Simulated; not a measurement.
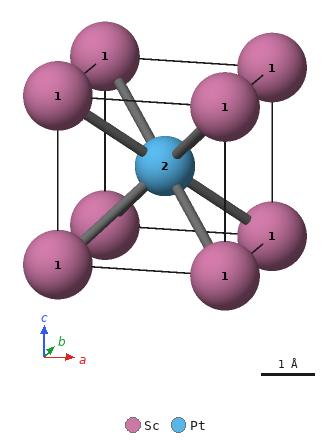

Figure 1. The structure as given in the input (ball-and-stick view of the cell of the calculation, seen slightly off an axis; atoms are numbered from 1 in the order of the input). An atom can appear more than once, as a periodic image. Near neighbours in the periodic cell (some may lie outside the picture): Sc has 8 Pt at 2.86 Å; Pt has 8 Sc at 2.86 Å.

Single-point calculation, with input and output: ScPt

System: ScPt (Pm-3m, 2 atoms in the cell).
Method: DFT PBEsol, scalar-relativistic, plane waves, PAW, no spin polarisation.

Figures and captions count atoms from 1; the log counts them from 0 in places.

Input
```yaml
crystal:
  lattice:
    - [3.3020758388, 0.0, 0.0]
    - [0.0, 3.3020758388, 0.0]
    - [0.0, 0.0, 3.3020758388]
  atoms:
    - { symbol: Sc, position: [0.0, 0.0, 0.0] }
    - { symbol: Pt, position: [0.5, 0.5, 0.5] }
basis:
  ecutwfc: 420
  ecutrho_ratio: 4
kpoints:
  mp_grid: { grid: [10, 10, 10] }
hamiltonian:
  xc: pbesol
scf:
  occupations: { method: gaussian, width: 0.05 }
output:
  forces: true
  stress: true
  eigenvalues: true
```

Launch command:
```bash
dft run input.yaml --threads 4 --pin off --max-ram 8192MiB --backend cpu --events-out ev --progress --plain --runs-dir out
```

Log
```
Engine: dft, aarch64-unknown-linux-gnu
Pseudopotentials: kind: paw
Pseudopotential: Sc, paw, valence charge 11, recommended cutoff 420 eV (normal), Sc.paw
Pseudopotential: Pt, paw, valence charge 18, recommended cutoff 420 eV (normal), Pt.paw
Functional definition: PBEsol
  exchange = pbesol_x
  correlation = pbesol_c
Crystal: 2 atoms, lattice volume = 36.005 Å³
Basis set: ecut = 420 eV, 739 PW (Γ), exchange–correlation on 48×48×48 points (8 copies of the dense FFT grid, shifted against one another)
Bands: 19, of which v1, the nominal top of the filled ones, is band 15 counted from 1 (14 counted from 0)
Symmetry: 48 space group operations
Space group: Pm-3m (ITA 221), of the structure as read, at distance tolerance 3.3e-5 Å
k-points: 56 of 1000
Non-local potential: Sc, projectors of the file, l = 0: 3, l = 1: 2, l = 2: 3, l = 3: 1
Non-local potential: Pt, projectors of the file, l = 0: 3, l = 1: 2, l = 2: 2, l = 3: 1
PAW form: soft (Blöchl's): semilocal exchange-correlation on the pseudo side does not see the compensation charge
PAW frozen core: Sc, regenerated for the run's functional, and the local potential with it (the file was generated under x = pbe(κ = 0.804, μ = 0.2195149727645171), c = pbe(β = 0.06672455060314922))
PAW frozen core: Pt, regenerated for the run's functional, and the local potential with it (the file was generated under x = pbe(κ = 0.804, μ = 0.2195149727645171), c = pbe(β = 0.06672455060314922))
PAW one-centre angular grid: Sc, 590 points (default); XC on 64 Gauss nodes
PAW one-centre angular grid: Pt, 590 points (default); XC on 64 Gauss nodes
Initial density: superposition of atomic densities (neutral atoms: chi_scale 0, normalization atom), corrected by the library's trained network
Initial wavefunctions: pseudopotential atomic-orbital guess
Functional: x = pbesol(κ = 0.804, μ = 0.12345679012345678), c = pbesol(β = 0.046)
SCF iter   1: F=—  HF=-14497.570980 eV  |F-HF|=—  |Δ(HF+E_count)|=         —  Δρ=7.53e-3  dr2=2.33e-2  ethr=1.77e-3  ⟨swp⟩=4.2  Hψ=4178  notcnv=0
preconditioner: auto → none  [metal: Δε(μ)=0.027 eV  Ē_g=5.449 eV  σ=0.050 eV  W_gap=0.29  n_scr=6 (ndim 8)  ℏωp=22.3 eV  f_vac=0.000  D(μ)=1.60/eV (n_scr^D=18)  sad-step TF]
SCF iter   2: F=—  HF=-14497.566444 eV  |F-HF|=—  |Δ(HF+E_count)|=   4.54e-3  Δρ=3.81e-3  dr2=6.16e-3  ethr=8.04e-5  ⟨swp⟩=2.0  Hψ=1750  notcnv=0  defer=22
SCF iter   3: F=—  HF=-14497.564792 eV  |F-HF|=—  |Δ(HF+E_count)|=   1.65e-3  Δρ=3.43e-4  dr2=2.95e-5  ethr=2.12e-5  ⟨swp⟩=2.0  Hψ=1606  notcnv=0  defer=22
SCF iter   4: F=—  HF=-14497.564784 eV  |F-HF|=—  |Δ(HF+E_count)|=   7.74e-6  Δρ=1.96e-5  dr2=1.07e-7  ethr=1.02e-7  ⟨swp⟩=2.5  Hψ=1724  notcnv=0  defer=22
iter 5 did not close the SCF: its close was put off for the readings that it lacked (scf_convergence_deferred on its scf_iter line)
SCF iter   5: F=-14497.564784 eV  HF=-14497.564784 eV  |F-HF|=5.93e-10  |Δ(HF+E_count)|=   6.11e-8  Δρ=2.06e-6  dr2=1.29e-9  ethr=3.69e-10  ⟨swp⟩=2.4  Hψ=1800  notcnv=0  defer=22
SCF iter   6: F=-14497.564784 eV  HF=-14497.564784 eV  |F-HF|=3.46e-11  |Δ(HF+E_count)|=  1.16e-10  Δρ=3.50e-7  dr2=3.15e-11  ethr=4.45e-12  ⟨swp⟩=2.4  Hψ=3207  notcnv=0
SCF 1 converged in 6 iterations: F = -14497.564784 eV  dr2 = 3.15e-11
  greatest PAW one-centre occupation: 1.000 electrons in one spin orbital (limit 2), on the Pt atom at site 1 (counted from 0), in its partial waves of l = 0
```

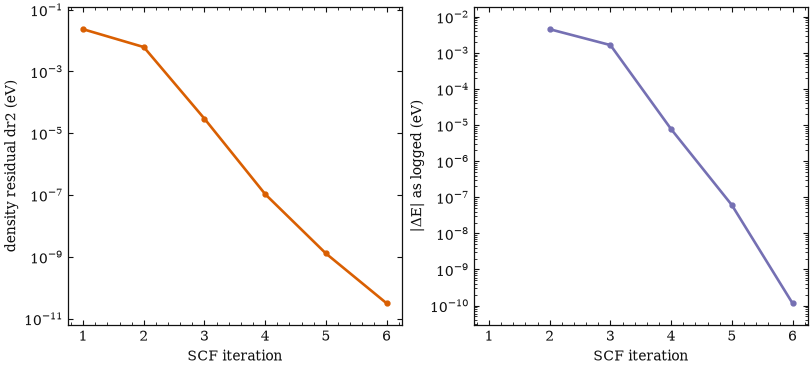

Figure 2. Convergence of the self-consistent field: density residual dr2 and size of the energy change against the SCF iteration. The residual falls at every step.

```
SCF converged after 6 iterations
Free energy (F): -14497.564784 eV
Harris-Foulkes:  -14497.564784 eV  (|F-HF|=3.46e-11)
Internal energy: -14497.562615 eV  (E = F + TS)
E sigma→0 (E₀):  -14497.563699 eV
Entropy (-TS):   -0.002169 eV (-1.084 meV/atom)
Fermi energy:    16.474718 eV
--- Per-component energies (eV) ---
  E_band       = -351.721495
  E_kinetic    = 899.946494
  E_local      = -2551.642437  (includes V_loc(G=0)·N_el)
  E_nonlocal   = 284.352301
  E_hartree    = 927.828725
  E_xc         = -365.025265
  E_vxc        = -432.702598  (∫ρ·V_xc dr)
  E_paw        = -10248.060197  (= ΣΔE_a)
  E_vpaw       = -407.332872  (= ΣTr[D̂ρ^β])
  E_aug_tail   = 0.000185  (compensation charges beyond the density's cutoff)
  E_ewald      = -3445.378427
  E_core_change = 0.416006  (= ΣΔE_core)
  E_smearing   = -0.002169  (= −TS)
  E_closure    = -0.000000  (closes the sum)
  Σ components = -14497.564784   (vs F -14497.564784, Δ=0.00e0)
--- Forces (eV/Å), atoms counted from 1 ---
  atom   1  Sc    -0.00000000    -0.00000000     0.00000000
  atom   2  Pt     0.00000000    -0.00000000     0.00000000
  max |Σ_I F_I| component: 2.17e-28 eV/Å
--- Stress (GPa, compression-positive) ---
       -5.190265       0.000000       0.000000
        0.000000      -5.190265       0.000000
        0.000000       0.000000      -5.190265
  P = ⅓ Tr σ = -5.1903 GPa (-51.903 kbar)
--- Band table (eV; the first three rows and the last of 56) ---
  k-point 0: bands = ["-82.1482", "-36.3107", "-36.3107", "-36.3107", "-33.2436", "-11.8599", "-11.8599", "-11.8599", "8.4749", "11.4066", "11.4066", "13.6952", "13.6952", "13.6952", "17.8667", "17.8667", "19.8052", "19.8052", "19.8052"]
  k-point 1: bands = ["-82.1481", "-36.3144", "-36.3105", "-36.3105", "-33.2411", "-11.8813", "-11.8589", "-11.8589", "8.6524", "11.4699", "11.5162", "13.6557", "13.6557", "13.7285", "17.7362", "17.8947", "19.4511", "19.4511", "19.7396"]
  k-point 2: bands = ["-82.1479", "-36.3239", "-36.3098", "-36.3098", "-33.2344", "-11.9368", "-11.8563", "-11.8563", "9.1584", "11.6467", "11.8211", "13.5551", "13.5551", "13.8186", "17.3865", "17.8561", "18.7740", "18.7740", "19.5659"]
  k-point 55: bands = ["-82.1461", "-36.3374", "-36.3374", "-36.3374", "-33.1893", "-12.0265", "-12.0265", "-12.0265", "12.2359", "12.2359", "12.2359", "14.9385", "14.9385", "15.1070", "15.1070", "15.1070", "19.3434", "20.0311", "20.0311"]
```

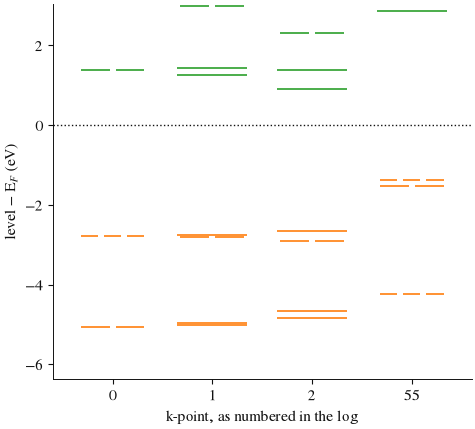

Figure 3. Kohn–Sham levels near the Fermi level (dotted) at the few k-points that the log prints; levels within 0.02 eV of each other stand side by side. The system is metallic on the full mesh.

Results in brief

- outcome: converged
- space group (tolerance 0.01 Å): Pm-3m (221)
- electrons treated: 29
- free energy: −14497.5648 eV
- Fermi energy: 16.475 eV
- gap on the k-point mesh: none (metallic)
- pressure: −5.19 GPa
- largest force (length of the vector): under 0.001 eV/Å
- hardware: 4 threads of Arm Neoverse V2, 24 GiB of memory available, shared host
- wall time: 0.64 s (CPU time 1.9 s)
- peak memory: 0.34 GiB

Spin–orbit coupling is left out, which matters for Pt. The cell is under a tension of 5.2 GPa at this level, so it is not at its equilibrium volume.
